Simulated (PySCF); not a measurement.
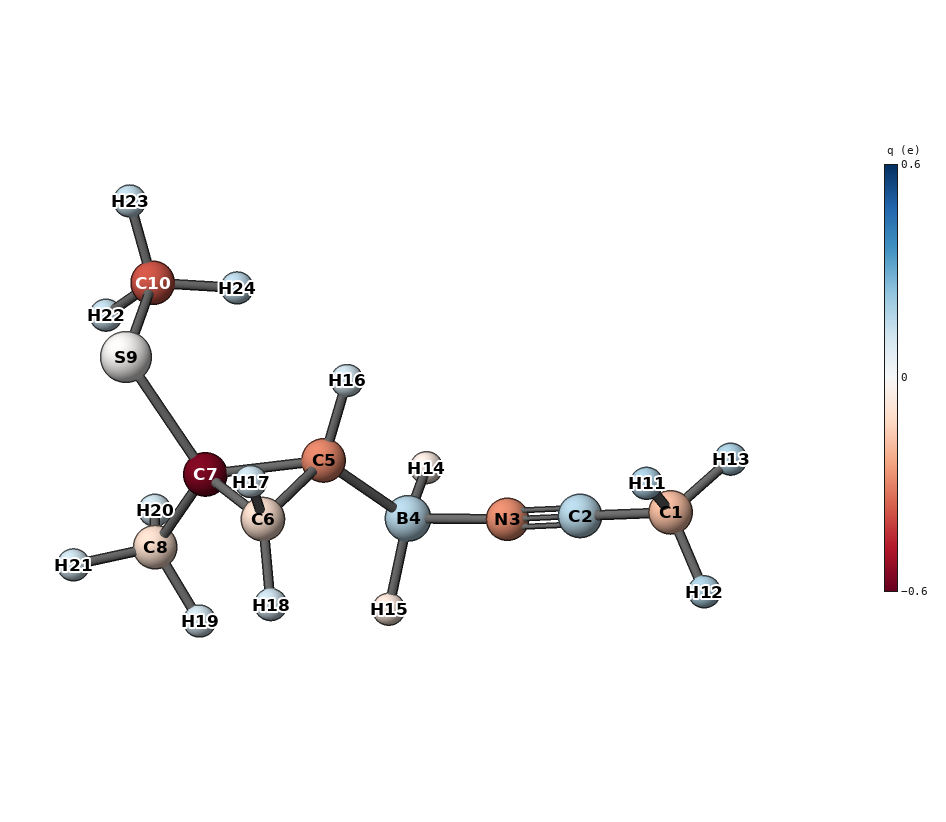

Atoms are coloured by their Mulliken charges. Computed geometry: GFN2-xTB optimisation. No frequency run is at hand to confirm it as a minimum. Level of theory: PBE0/pcSseg-1, gas phase (PySCF 2.14.0).

Question: Which atom carries the highest charge (most positive or least negative)?

Answer: H11, H12, H13 (0.18 e).

Question: And the lowest?

Answer: C7 (−0.56 e).

List the Mulliken charges.

| atom | value (e) |
| --- | --- |
| C1 | −0.18 |
| C2 | 0.17 |
| N3 | −0.28 |
| B4 | 0.17 |
| C5 | −0.29 |
| C6 | −0.10 |
| C7 | −0.56 |
| C8 | −0.10 |
| S9 | −0.01 |
| C10 | −0.37 |
| H11 | 0.18 |
| H12 | 0.18 |
| H13 | 0.18 |
| H14 | −0.05 |
| H15 | −0.07 |
| H16 | 0.11 |
| H17 | 0.12 |
| H18 | 0.12 |
| H19 | 0.11 |
| H20 | 0.11 |
| H21 | 0.12 |
| H22 | 0.14 |
| H23 | 0.14 |
| H24 | 0.15 |

Mulliken values depend strongly on the basis set and can even reverse the polarity of a bond. The geometry is semi-empirical. Around B such bond lengths and angles can be off by a tenth of an ångström or more and by several degrees, and values that hang on the shape move with them.

Time and hardware: the PBE0/pcSseg-1 NMR shielding run behind this (24 atoms in its input) took 2.8 min on one thread of AMD EPYC, with a peak memory of 1.1 GiB. The host was shared, so the time is rough.
